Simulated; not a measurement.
# C2H8N2Si: molecular dynamics (part 1 of 4)

System: C2H8N2Si.
Method: RKS PBE0/def2-SVP.

It belongs to a series of runs on one base structure; here: dynamics from the highest image of the converged band. Figures and captions count atoms from 1; the log counts them from 0 in places.

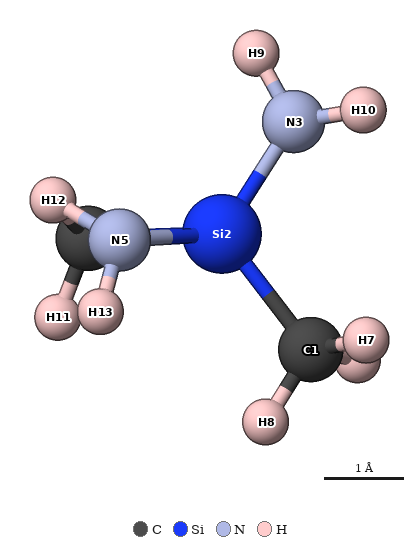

*The input geometry (ball-and-stick view, seen on its broad side; atoms are numbered from 1 in the order of the input).*

### Input
```yaml
crystal:
  periodic: [false, false, false]
  atoms:
    - { symbol: C, position_ang: [-1.10303, 1.271997, 0.032276] }
    - { symbol: Si, position_ang: [0.175491, -0.066814, 0.257433] }
    - { symbol: "N", position_ang: [1.494931, 0.519069, 1.171212] }
    - { symbol: C, position_ang: [-0.155418, -1.839223, 0.207709] }
    - { symbol: "N", position_ang: [0.463817, -0.923942, -1.301801] }
    - { symbol: H, position_ang: [-1.509941, 1.584383, 1.006044] }
    - { symbol: H, position_ang: [-0.673498, 2.164755, -0.449848] }
    - { symbol: H, position_ang: [-1.938436, 0.917215, -0.589121] }
    - { symbol: H, position_ang: [2.220871, -0.123462, 1.465956] }
    - { symbol: H, position_ang: [1.830991, 1.471054, 1.091475] }
    - { symbol: H, position_ang: [-1.198196, -2.121646, -0.016361] }
    - { symbol: H, position_ang: [0.684182, -1.98905, -0.848855] }
    - { symbol: H, position_ang: [-0.271466, -0.899136, -2.01142] }
basis:
  gaussian: { orbitals: def2-SVP }
hamiltonian:
  xc: pbe0
md:
  timestep: 0.5
  n_steps: 200
  ensemble: nve
  temperature: 300.0
  initial_velocities: maxwell_boltzmann
  seed: 2938
```

Hardware: 2 threads of Intel Xeon (Granite Rapids), 16 GiB of memory available, shared host.

Launched with:
```bash
dft run input.yaml --threads 2 --pin off --max-ram 3072MiB --backend cpu --events-out ev --progress --plain --runs-dir out
```

### The program's output
```
Engine: dft, x86_64-unknown-linux-gnu
Functional definition: PBE0
  parameter a = 0.25
  parameter kappa = 0.804
  parameter beta = 0.06672455060314922
  exchange = (1 - a)*pbe_x(kappa = kappa, mu = beta*pi^2/3) + a*exact_x
  correlation = pbe_c(beta = beta)
1262 factors; integrals over basis functions are off by at most 4.0e-4 eV
mean field evaluation 1: about -13033.1271 eV, gradient 7.0e1 eV
mean field evaluation 2: about -13029.4612 eV, gradient 8.0e1 eV
mean field evaluation 4: about -13043.8653 eV, gradient 4.0e0 eV
mean field evaluation 8: about -13043.9153 eV, gradient 2.2e-1 eV
mean field evaluation 16: about -13043.9154 eV, gradient 6.9e-5 eV
mean field -13043.91539863 eV, -479.3550494162 hartree, gradient 6.9e-5 eV, S^2 0.000000; 0 other end points of the search recorded, 0 dependent functions left out
the calculation of the forces begins
reference -13043.91542661 eV, -479.3550504444 hartree; 24, 24 occupied and 90, 90 virtual orbitals, 1262 factors
md step     0: t =     0.00 fs  T =   300.0 K  F+E_penalty+E_count = -13043.91539863 eV  E_kin = 0.426558 eV  conserved = -13043.48884063 eV  (27 SCF iters)
these checks for a lower state are left out or cut short: starts, cluster_reference, orbital_swaps, neighbouring_geometries, increment
1262 factors; integrals over basis functions are off by at most 3.9e-4 eV
mean field -13043.90953146 eV, -479.3548338015 hartree, gradient 6.0e-5 eV, S^2 0.000000; 0 other end points of the search recorded, 0 dependent functions left out
the calculation of the forces begins
reference -13043.90955939 eV, -479.3548348281 hartree; 24, 24 occupied and 90, 90 virtual orbitals, 1262 factors
md step     1: t =     0.50 fs  T =   295.9 K  F+E_penalty+E_count = -13043.90953146 eV  E_kin = 0.420784 eV  conserved = -13043.48874748 eV  (28 SCF iters)
[... from here on the SCF iterations and repeated set-up lines of each step are left out, up to the last step ...]
md step     2: t =     1.00 fs  T =   284.4 K  F+E_penalty+E_count = -13043.89290359 eV  E_kin = 0.404377 eV  conserved = -13043.48852709 eV  (27 SCF iters)
md step     3: t =     1.50 fs  T =   267.7 K  F+E_penalty+E_count = -13043.86894546 eV  E_kin = 0.380689 eV  conserved = -13043.48825611 eV  (28 SCF iters)
md step     4: t =     2.00 fs  T =   248.9 K  F+E_penalty+E_count = -13043.84191254 eV  E_kin = 0.353897 eV  conserved = -13043.48801563 eV  (27 SCF iters)
md step     5: t =     2.50 fs  T =   230.5 K  F+E_penalty+E_count = -13043.81560227 eV  E_kin = 0.327735 eV  conserved = -13043.48786737 eV  (28 SCF iters)
md step     6: t =     3.00 fs  T =   214.2 K  F+E_penalty+E_count = -13043.79238405 eV  E_kin = 0.304549 eV  conserved = -13043.48783502 eV  (28 SCF iters)
md step     7: t =     3.50 fs  T =   200.4 K  F+E_penalty+E_count = -13043.77281130 eV  E_kin = 0.284909 eV  conserved = -13043.48790250 eV  (28 SCF iters)
md step     8: t =     4.00 fs  T =   188.4 K  F+E_penalty+E_count = -13043.75586780 eV  E_kin = 0.267845 eV  conserved = -13043.48802250 eV  (28 SCF iters)
md step     9: t =     4.50 fs  T =   176.9 K  F+E_penalty+E_count = -13043.73971140 eV  E_kin = 0.251577 eV  conserved = -13043.48813425 eV  (28 SCF iters)
md step    10: t =     5.00 fs  T =   164.9 K  F+E_penalty+E_count = -13043.72263344 eV  E_kin = 0.234449 eV  conserved = -13043.48818438 eV  (28 SCF iters)
md step    11: t =     5.50 fs  T =   151.7 K  F+E_penalty+E_count = -13043.70389821 eV  E_kin = 0.215753 eV  conserved = -13043.48814513 eV  (28 SCF iters)
md step    12: t =     6.00 fs  T =   138.0 K  F+E_penalty+E_count = -13043.68417173 eV  E_kin = 0.196147 eV  conserved = -13043.48802464 eV  (28 SCF iters)
md step    13: t =     6.50 fs  T =   124.9 K  F+E_penalty+E_count = -13043.66538966 eV  E_kin = 0.177527 eV  conserved = -13043.48786231 eV  (28 SCF iters)
md step    14: t =     7.00 fs  T =   114.2 K  F+E_penalty+E_count = -13043.65013450 eV  E_kin = 0.162422 eV  conserved = -13043.48771231 eV  (25 SCF iters)
md step    15: t =     7.50 fs  T =   107.7 K  F+E_penalty+E_count = -13043.64078459 eV  E_kin = 0.153163 eV  conserved = -13043.48762181 eV  (25 SCF iters)
md step    16: t =     8.00 fs  T =   106.3 K  F+E_penalty+E_count = -13043.63877089 eV  E_kin = 0.151155 eV  conserved = -13043.48761581 eV  (25 SCF iters)
md step    17: t =     8.50 fs  T =   110.1 K  F+E_penalty+E_count = -13043.64418913 eV  E_kin = 0.156498 eV  conserved = -13043.48769077 eV  (25 SCF iters)
md step    18: t =     9.00 fs  T =   118.2 K  F+E_penalty+E_count = -13043.65586039 eV  E_kin = 0.168042 eV  conserved = -13043.48781880 eV  (28 SCF iters)
md step    19: t =     9.50 fs  T =   129.3 K  F+E_penalty+E_count = -13043.67177346 eV  E_kin = 0.183814 eV  conserved = -13043.48795923 eV  (28 SCF iters)
md step    20: t =    10.00 fs  T =   141.8 K  F+E_penalty+E_count = -13043.68972057 eV  E_kin = 0.201646 eV  conserved = -13043.48807487 eV  (28 SCF iters)
md step    21: t =    10.50 fs  T =   154.5 K  F+E_penalty+E_count = -13043.70787469 eV  E_kin = 0.219729 eV  conserved = -13043.48814600 eV  (28 SCF iters)
md step    22: t =    11.00 fs  T =   166.6 K  F+E_penalty+E_count = -13043.72510396 eV  E_kin = 0.236931 eV  conserved = -13043.48817319 eV  (28 SCF iters)
md step    23: t =    11.50 fs  T =   177.8 K  F+E_penalty+E_count = -13043.74097404 eV  E_kin = 0.252803 eV  conserved = -13043.48817092 eV  (28 SCF iters)
md step    24: t =    12.00 fs  T =   188.1 K  F+E_penalty+E_count = -13043.75554231 eV  E_kin = 0.267388 eV  conserved = -13043.48815453 eV  (28 SCF iters)
md step    25: t =    12.50 fs  T =   197.6 K  F+E_penalty+E_count = -13043.76912777 eV  E_kin = 0.280996 eV  conserved = -13043.48813181 eV  (28 SCF iters)
md step    26: t =    13.00 fs  T =   206.8 K  F+E_penalty+E_count = -13043.78219932 eV  E_kin = 0.294101 eV  conserved = -13043.48809797 eV  (28 SCF iters)
md step    27: t =    13.50 fs  T =   216.2 K  F+E_penalty+E_count = -13043.79543694 eV  E_kin = 0.307395 eV  conserved = -13043.48804163 eV  (28 SCF iters)
md step    28: t =    14.00 fs  T =   226.4 K  F+E_penalty+E_count = -13043.80988141 eV  E_kin = 0.321924 eV  conserved = -13043.48795753 eV  (26 SCF iters)
md step    29: t =    14.50 fs  T =   238.5 K  F+E_penalty+E_count = -13043.82697397 eV  E_kin = 0.339111 eV  conserved = -13043.48786261 eV  (26 SCF iters)
md step    30: t =    15.00 fs  T =   253.5 K  F+E_penalty+E_count = -13043.84825700 eV  E_kin = 0.360455 eV  conserved = -13043.48780207 eV  (27 SCF iters)
md step    31: t =    15.50 fs  T =   272.1 K  F+E_penalty+E_count = -13043.87467670 eV  E_kin = 0.386846 eV  conserved = -13043.48783051 eV  (27 SCF iters)
md step    32: t =    16.00 fs  T =   293.9 K  F+E_penalty+E_count = -13043.90578689 eV  E_kin = 0.417815 eV  conserved = -13043.48797231 eV  (26 SCF iters)
md step    33: t =    16.50 fs  T =   317.4 K  F+E_penalty+E_count = -13043.93944166 eV  E_kin = 0.451253 eV  conserved = -13043.48818908 eV  (26 SCF iters)
md step    34: t =    17.00 fs  T =   340.4 K  F+E_penalty+E_count = -13043.97243971 eV  E_kin = 0.484055 eV  conserved = -13043.48838455 eV  (26 SCF iters)
md step    35: t =    17.50 fs  T =   361.2 K  F+E_penalty+E_count = -13044.00200076 eV  E_kin = 0.513543 eV  conserved = -13043.48845737 eV  (27 SCF iters)
md step    36: t =    18.00 fs  T =   379.0 K  F+E_penalty+E_count = -13044.02729381 eV  E_kin = 0.538930 eV  conserved = -13043.48836336 eV  (26 SCF iters)
md step    37: t =    18.50 fs  T =   395.2 K  F+E_penalty+E_count = -13044.05008121 eV  E_kin = 0.561934 eV  conserved = -13043.48814700 eV  (26 SCF iters)
md step    38: t =    19.00 fs  T =   412.2 K  F+E_penalty+E_count = -13044.07402114 eV  E_kin = 0.586103 eV  conserved = -13043.48791855 eV  (26 SCF iters)
md step    39: t =    19.50 fs  T =   432.7 K  F+E_penalty+E_count = -13044.10296622 eV  E_kin = 0.615172 eV  conserved = -13043.48779450 eV  (26 SCF iters)
md step    40: t =    20.00 fs  T =   458.1 K  F+E_penalty+E_count = -13044.13914779 eV  E_kin = 0.651306 eV  conserved = -13043.48784159 eV  (28 SCF iters)
md step    41: t =    20.50 fs  T =   488.1 K  F+E_penalty+E_count = -13044.18210960 eV  E_kin = 0.694057 eV  conserved = -13043.48805236 eV  (26 SCF iters)
md step    42: t =    21.00 fs  T =   520.7 K  F+E_penalty+E_count = -13044.22876963 eV  E_kin = 0.740409 eV  conserved = -13043.48836082 eV  (26 SCF iters)
md step    43: t =    21.50 fs  T =   552.6 K  F+E_penalty+E_count = -13044.27441314 eV  E_kin = 0.785739 eV  conserved = -13043.48867390 eV  (27 SCF iters)
md step    44: t =    22.00 fs  T =   580.4 K  F+E_penalty+E_count = -13044.31413304 eV  E_kin = 0.825230 eV  conserved = -13043.48890327 eV  (27 SCF iters)
md step    45: t =    22.50 fs  T =   601.5 K  F+E_penalty+E_count = -13044.34422500 eV  E_kin = 0.855237 eV  conserved = -13043.48898814 eV  (27 SCF iters)
md step    46: t =    23.00 fs  T =   614.9 K  F+E_penalty+E_count = -13044.36315910 eV  E_kin = 0.874246 eV  conserved = -13043.48891351 eV  (27 SCF iters)
md step    47: t =    23.50 fs  T =   621.1 K  F+E_penalty+E_count = -13044.37183973 eV  E_kin = 0.883119 eV  conserved = -13043.48872105 eV  (27 SCF iters)
md step    48: t =    24.00 fs  T =   622.1 K  F+E_penalty+E_count = -13044.37299695 eV  E_kin = 0.884495 eV  conserved = -13043.48850171 eV  (27 SCF iters)
md step    49: t =    24.50 fs  T =   619.9 K  F+E_penalty+E_count = -13044.36983676 eV  E_kin = 0.881475 eV  conserved = -13043.48836153 eV  (27 SCF iters)
md step    50: t =    25.00 fs  T =   616.2 K  F+E_penalty+E_count = -13044.36447207 eV  E_kin = 0.876102 eV  conserved = -13043.48837054 eV  (27 SCF iters)
md step    51: t =    25.50 fs  T =   610.7 K  F+E_penalty+E_count = -13044.35689322 eV  E_kin = 0.868369 eV  conserved = -13043.48852408 eV  (27 SCF iters)
md step    52: t =    26.00 fs  T =   602.2 K  F+E_penalty+E_count = -13044.34503468 eV  E_kin = 0.856289 eV  conserved = -13043.48874560 eV  (27 SCF iters)
md step    53: t =    26.50 fs  T =   588.6 K  F+E_penalty+E_count = -13044.32589691 eV  E_kin = 0.836968 eV  conserved = -13043.48892924 eV  (27 SCF iters)
md step    54: t =    27.00 fs  T =   568.4 K  F+E_penalty+E_count = -13044.29711279 eV  E_kin = 0.808123 eV  conserved = -13043.48899015 eV  (27 SCF iters)
md step    55: t =    27.50 fs  T =   541.1 K  F+E_penalty+E_count = -13044.25820923 eV  E_kin = 0.769314 eV  conserved = -13043.48889506 eV  (27 SCF iters)
md step    56: t =    28.00 fs  T =   508.1 K  F+E_penalty+E_count = -13044.21109312 eV  E_kin = 0.722429 eV  conserved = -13043.48866460 eV  (28 SCF iters)
md step    57: t =    28.50 fs  T =   472.2 K  F+E_penalty+E_count = -13044.15970083 eV  E_kin = 0.671341 eV  conserved = -13043.48835997 eV  (28 SCF iters)
md step    58: t =    29.00 fs  T =   436.7 K  F+E_penalty+E_count = -13044.10901926 eV  E_kin = 0.620957 eV  conserved = -13043.48806215 eV  (28 SCF iters)
md step    59: t =    29.50 fs  T =   405.1 K  F+E_penalty+E_count = -13044.06379580 eV  E_kin = 0.575945 eV  conserved = -13043.48785101 eV  (28 SCF iters)
md step    60: t =    30.00 fs  T =   379.4 K  F+E_penalty+E_count = -13044.02728270 eV  E_kin = 0.539501 eV  conserved = -13043.48778196 eV  (28 SCF iters)
md step    61: t =    30.50 fs  T =   360.5 K  F+E_penalty+E_count = -13044.00038849 eV  E_kin = 0.512524 eV  conserved = -13043.48786406 eV  (28 SCF iters)
md step    62: t =    31.00 fs  T =   347.1 K  F+E_penalty+E_count = -13043.98156652 eV  E_kin = 0.493515 eV  conserved = -13043.48805122 eV  (26 SCF iters)
md step    63: t =    31.50 fs  T =   337.1 K  F+E_penalty+E_count = -13043.96756609 eV  E_kin = 0.479311 eV  conserved = -13043.48825470 eV  (27 SCF iters)
md step    64: t =    32.00 fs  T =   328.1 K  F+E_penalty+E_count = -13043.95483605 eV  E_kin = 0.466458 eV  conserved = -13043.48837756 eV  (27 SCF iters)
md step    65: t =    32.50 fs  T =   318.4 K  F+E_penalty+E_count = -13043.94104578 eV  E_kin = 0.452687 eV  conserved = -13043.48835836 eV  (27 SCF iters)
md step    66: t =    33.00 fs  T =   307.9 K  F+E_penalty+E_count = -13043.92605615 eV  E_kin = 0.437853 eV  conserved = -13043.48820316 eV  (28 SCF iters)
md step    67: t =    33.50 fs  T =   298.1 K  F+E_penalty+E_count = -13043.91184758 eV  E_kin = 0.423859 eV  conserved = -13043.48798862 eV  (28 SCF iters)
md step    68: t =    34.00 fs  T =   290.9 K  F+E_penalty+E_count = -13043.90137898 eV  E_kin = 0.413555 eV  conserved = -13043.48782385 eV  (28 SCF iters)
md step    69: t =    34.50 fs  T =   287.8 K  F+E_penalty+E_count = -13043.89695295 eV  E_kin = 0.409164 eV  conserved = -13043.48778938 eV  (28 SCF iters)
md step    70: t =    35.00 fs  T =   289.1 K  F+E_penalty+E_count = -13043.89900479 eV  E_kin = 0.411115 eV  conserved = -13043.48789011 eV  (28 SCF iters)
md step    71: t =    35.50 fs  T =   293.9 K  F+E_penalty+E_count = -13043.90600243 eV  E_kin = 0.417943 eV  conserved = -13043.48805917 eV  (28 SCF iters)
md step    72: t =    36.00 fs  T =   300.5 K  F+E_penalty+E_count = -13043.91541343 eV  E_kin = 0.427207 eV  conserved = -13043.48820688 eV  (28 SCF iters)
md step    73: t =    36.50 fs  T =   307.2 K  F+E_penalty+E_count = -13043.92502875 eV  E_kin = 0.436754 eV  conserved = -13043.48827513 eV  (28 SCF iters)
md step    74: t =    37.00 fs  T =   313.4 K  F+E_penalty+E_count = -13043.93383339 eV  E_kin = 0.445572 eV  conserved = -13043.48826112 eV  (28 SCF iters)
md step    75: t =    37.50 fs  T =   319.2 K  F+E_penalty+E_count = -13043.94205898 eV  E_kin = 0.453856 eV  conserved = -13043.48820289 eV  (28 SCF iters)
md step    76: t =    38.00 fs  T =   325.3 K  F+E_penalty+E_count = -13043.95061555 eV  E_kin = 0.462469 eV  conserved = -13043.48814653 eV  (28 SCF iters)
md step    77: t =    38.50 fs  T =   332.1 K  F+E_penalty+E_count = -13043.96037882 eV  E_kin = 0.472257 eV  conserved = -13043.48812164 eV  (27 SCF iters)
md step    78: t =    39.00 fs  T =   340.1 K  F+E_penalty+E_count = -13043.97172214 eV  E_kin = 0.483589 eV  conserved = -13043.48813285 eV  (28 SCF iters)
md step    79: t =    39.50 fs  T =   349.0 K  F+E_penalty+E_count = -13043.98442654 eV  E_kin = 0.496258 eV  conserved = -13043.48816824 eV  (28 SCF iters)
md step    80: t =    40.00 fs  T =   358.5 K  F+E_penalty+E_count = -13043.99787469 eV  E_kin = 0.509666 eV  conserved = -13043.48820832 eV  (28 SCF iters)
md step    81: t =    40.50 fs  T =   367.9 K  F+E_penalty+E_count = -13044.01138363 eV  E_kin = 0.523153 eV  conserved = -13043.48823101 eV  (28 SCF iters)
md step    82: t =    41.00 fs  T =   377.2 K  F+E_penalty+E_count = -13044.02458197 eV  E_kin = 0.536367 eV  conserved = -13043.48821482 eV  (28 SCF iters)
md step    83: t =    41.50 fs  T =   386.5 K  F+E_penalty+E_count = -13044.03776294 eV  E_kin = 0.549617 eV  conserved = -13043.48814573 eV  (28 SCF iters)
md step    84: t =    42.00 fs  T =   396.7 K  F+E_penalty+E_count = -13044.05208146 eV  E_kin = 0.564050 eV  conserved = -13043.48803195 eV  (27 SCF iters)
md step    85: t =    42.50 fs  T =   409.0 K  F+E_penalty+E_count = -13044.06938513 eV  E_kin = 0.581473 eV  conserved = -13043.48791260 eV  (27 SCF iters)
md step    86: t =    43.00 fs  T =   424.6 K  F+E_penalty+E_count = -13044.09158257 eV  E_kin = 0.603739 eV  conserved = -13043.48784334 eV  (27 SCF iters)
md step    87: t =    43.50 fs  T =   444.4 K  F+E_penalty+E_count = -13044.11979020 eV  E_kin = 0.631929 eV  conserved = -13043.48786137 eV  (27 SCF iters)
md step    88: t =    44.00 fs  T =   468.3 K  F+E_penalty+E_count = -13044.15378691 eV  E_kin = 0.665831 eV  conserved = -13043.48795607 eV  (27 SCF iters)
md step    89: t =    44.50 fs  T =   495.2 K  F+E_penalty+E_count = -13044.19219717 eV  E_kin = 0.704123 eV  conserved = -13043.48807465 eV  (27 SCF iters)
md step    90: t =    45.00 fs  T =   524.1 K  F+E_penalty+E_count = -13044.23330386 eV  E_kin = 0.745143 eV  conserved = -13043.48816041 eV  (26 SCF iters)
md step    91: t =    45.50 fs  T =   554.0 K  F+E_penalty+E_count = -13044.27592117 eV  E_kin = 0.787730 eV  conserved = -13043.48819076 eV  (26 SCF iters)
md step    92: t =    46.00 fs  T =   584.8 K  F+E_penalty+E_count = -13044.31975862 eV  E_kin = 0.831573 eV  conserved = -13043.48818561 eV  (26 SCF iters)
md step    93: t =    46.50 fs  T =   616.8 K  F+E_penalty+E_count = -13044.36513380 eV  E_kin = 0.876946 eV  conserved = -13043.48818796 eV  (26 SCF iters)
md step    94: t =    47.00 fs  T =   649.9 K  F+E_penalty+E_count = -13044.41231795 eV  E_kin = 0.924082 eV  conserved = -13043.48823615 eV  (26 SCF iters)
md step    95: t =    47.50 fs  T =   684.0 K  F+E_penalty+E_count = -13044.46093116 eV  E_kin = 0.972584 eV  conserved = -13043.48834679 eV  (26 SCF iters)
md step    96: t =    48.00 fs  T =   718.2 K  F+E_penalty+E_count = -13044.50965916 eV  E_kin = 1.021146 eV  conserved = -13043.48851297 eV  (26 SCF iters)
md step    97: t =    48.50 fs  T =   750.9 K  F+E_penalty+E_count = -13044.55633906 eV  E_kin = 1.067628 eV  conserved = -13043.48871062 eV  (26 SCF iters)
md step    98: t =    49.00 fs  T =   780.3 K  F+E_penalty+E_count = -13044.59831702 eV  E_kin = 1.109409 eV  conserved = -13043.48890817 eV  (26 SCF iters)
md step    99: t =    49.50 fs  T =   804.5 K  F+E_penalty+E_count = -13044.63292310 eV  E_kin = 1.143846 eV  conserved = -13043.48907740 eV  (26 SCF iters)
md step   100: t =    50.00 fs  T =   821.9 K  F+E_penalty+E_count = -13044.65789524 eV  E_kin = 1.168691 eV  conserved = -13043.48920434 eV  (26 SCF iters)
md step   101: t =    50.50 fs  T =   831.5 K  F+E_penalty+E_count = -13044.67158931 eV  E_kin = 1.182296 eV  conserved = -13043.48929333 eV  (26 SCF iters)
md step   102: t =    51.00 fs  T =   832.4 K  F+E_penalty+E_count = -13044.67289350 eV  E_kin = 1.183527 eV  conserved = -13043.48936658 eV  (26 SCF iters)
md step   103: t =    51.50 fs  T =   823.9 K  F+E_penalty+E_count = -13044.66089985 eV  E_kin = 1.171454 eV  conserved = -13043.48944627 eV  (26 SCF iters)
md step   104: t =    52.00 fs  T =   805.3 K  F+E_penalty+E_count = -13044.63458282 eV  E_kin = 1.145047 eV  conserved = -13043.48953543 eV  (27 SCF iters)
md step   105: t =    52.50 fs  T =   775.9 K  F+E_penalty+E_count = -13044.59278700 eV  E_kin = 1.103181 eV  conserved = -13043.48960625 eV  (26 SCF iters)
```

Time and hardware: the PBE0/def2-SVP dynamics run behind this (13 atoms in its input) took 5.3 min (wall time) on 2 threads of Intel Xeon 6975P-C (Granite Rapids). The machine was shared with other jobs. The program was a development build.
